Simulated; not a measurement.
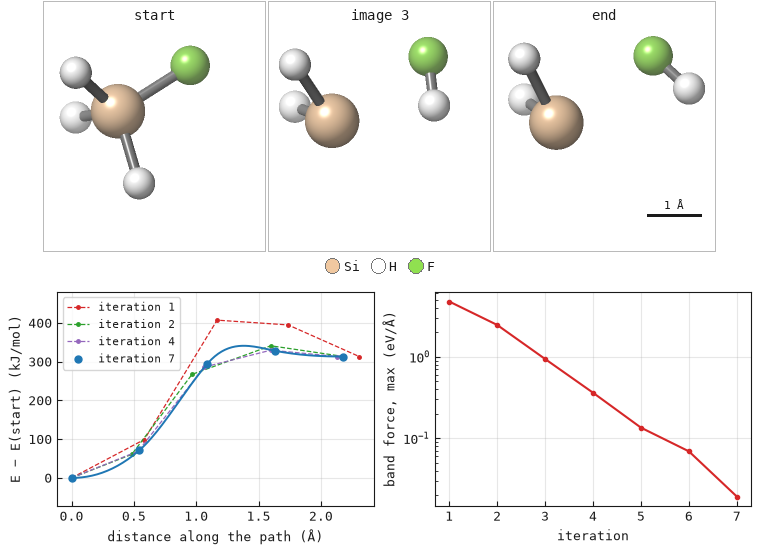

A nudged-elastic-band calculation for SiH3F. Images are numbered from 0 (start) to 4 (end). The plot follows the band through its iterations. A ball-and-stick model, seen from a free direction.

The calculation used an electronic-structure code, RKS B3LYP-D4/def2-SVP. Settings: 3 movable images; no climbing image; force threshold 0.05 eV/Å; iteration limit 60; starting path through a guess of the saddle point.

How did the profile develop, and is the result final?

The run is converged, with reservations. The band converged in 7 iterations. The largest component of the band force went from 4.8 to 0.019 eV/Å. No image climbed, so unless symmetry puts the highest image on the saddle point, the true maximum along this path can be higher. So few images resolve the path coarsely. The first iteration put the highest image at 407.3 kJ/mol. Forward barrier 328.3 kJ/mol, backward barrier 14.9 kJ/mol, with image 3 at the top; the reaction energy is +313.4 kJ/mol.

Cost: 20 s on 1 thread of Arm Neoverse V1, on a shared host, peak memory 0.091 GiB.
